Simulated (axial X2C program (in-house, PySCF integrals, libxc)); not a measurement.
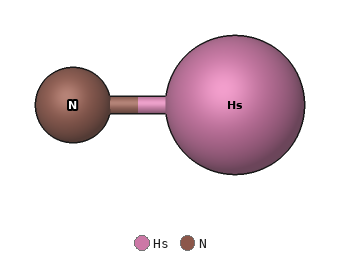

*The molecule at the reference distance of 1.705 Å.*

Relativistic diatomic calculation, with input and output: HsN⁻

HsN⁻, single determinant with Ω = 2. Computed at this level: PBE0, two-component X2C with atomic mean-field Coulomb and Gaunt terms, Hs dyall-acv3z, N dyall-av3z (cores contracted) (axial X2C program (in-house, PySCF integrals, libxc)).

## Results in brief

- outcome: converged; a filled level lies above zero
- bond length rₑ: 1.700 Å
- ωₑ: 1146 cm⁻¹
- energy at the minimum: −42831.23178 hartree
- depth below the fragments: 6.95 eV
- hardware: 1 thread of AMD EPYC (Zen 5), 192 GiB of memory available, shared host
- wall time: 9.9 s
- peak memory: 0.95 GiB

## Remarks

The highest filled level (PBE0, up to 0.58 eV) lies above zero. That is common for anions, where the functional's self-interaction leaves the outer electrons unbound; only the finite basis holds them, so such levels depend on it. Caveats: 5 of the 10 points asked for were kept.

## The input
```
{"zs": [108, 7], "q": -1, "bas": ["dyall-acv3z", "dyall-av3z"], "levels": ["PBE0", "HF", "BLYP"], "cc": true, "r0": 1.85, "thr": -2.0, "nmax": 90, "npts": 10, "nst": 2, "ntry": 6}
```

The line is the task of a batch: nuclear charges, charge, bases, the levels to run, a first guess of the distance and further settings. This report covers PBE0 with spin-orbit coupling. The log is that of the reference distance 1.705 Å, started from orbitals converged before.

Launched within a batch (the task file carries these settings):
```bash
python <driver script> task.json out
```

## The program's output
```
two-component X2C + atomic mean field  PBE0
basis functions 287  fitting functions 1280  grid points 5074
iter        total energy     max residual
   1     -42831.231751398     1.48e-05
   2     -42831.231751394     3.78e-05
   3     -42831.231751410     9.12e-06
   4     -42831.231751412     4.44e-06
   5     -42831.231751415     1.94e-06
   6     -42831.231751415     1.23e-06
converged
one-electron -58129.65153224  Coulomb 15793.74404553  exact exchange -165.36044547  xc functional -510.02072774  nuclear repulsion 234.63810643  atomic mean-field constant -54.58119792
```

## The points of the curve

```csv
R (Å),E (hartree),"dipole (D; origin at the first atom, positive when the second is positive)",highest filled (eV),lowest empty (eV)
1.603,−42831.218466,−2.24,0.58,1.82
1.654,−42831.229084,−2.61,0.47,1.85
1.705,−42831.231751,−2.98,0.36,1.88
1.765,−42831.227325,−3.39,0.23,1.90
1.824,−42831.217002,−3.78,0.12,1.92
```

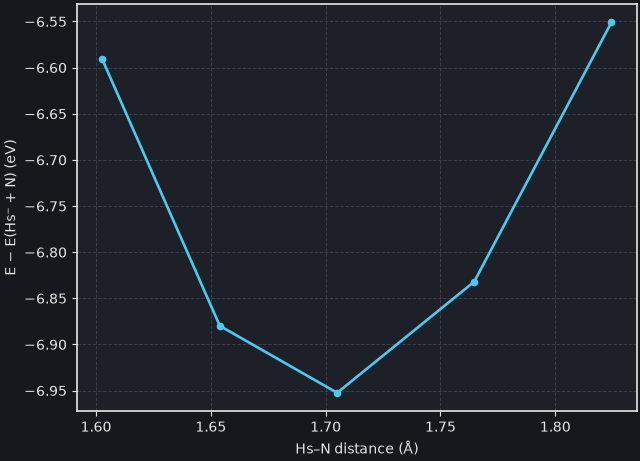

*Energy at 5 bond lengths, for one set of occupations held fixed; the line joins the points.*

A polynomial of degree 3 through 5 points gives rₑ = 1.700 Å, ωₑ = 1146 cm⁻¹ and Bₑ = 0.4383 cm⁻¹. The minimum lies 6.95 eV below Hs⁻ + N, each computed as one determinant at the same level.

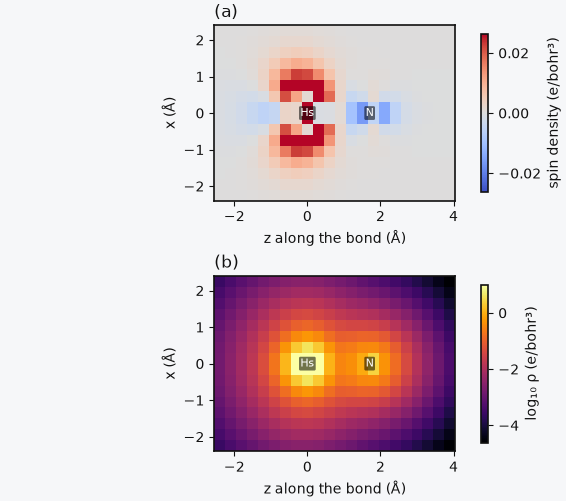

*(a) spin density; (b) electron density on a logarithmic scale, in a plane that holds the axis, at 1.71 Å, on points 0.3 Å apart (one half computed, the other mirrored); the structure near the nuclei is finer than these points.*

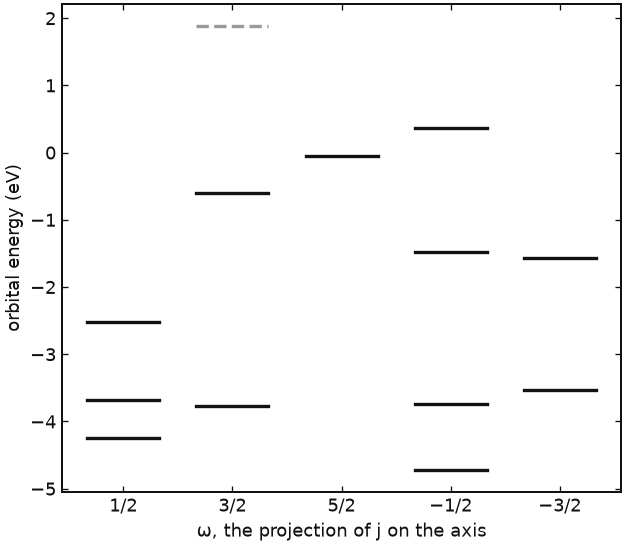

*Orbital energies near the frontier at 1.71 Å, filled (solid) and empty (dashed).*

The highest filled spinor (−1/2; 46 % Hs p, 26 % Hs d) lies at 0.36 eV, the lowest empty one (3/2; 99 % Hs p) at 1.88 eV. A filled level above zero is held only by the finite basis .
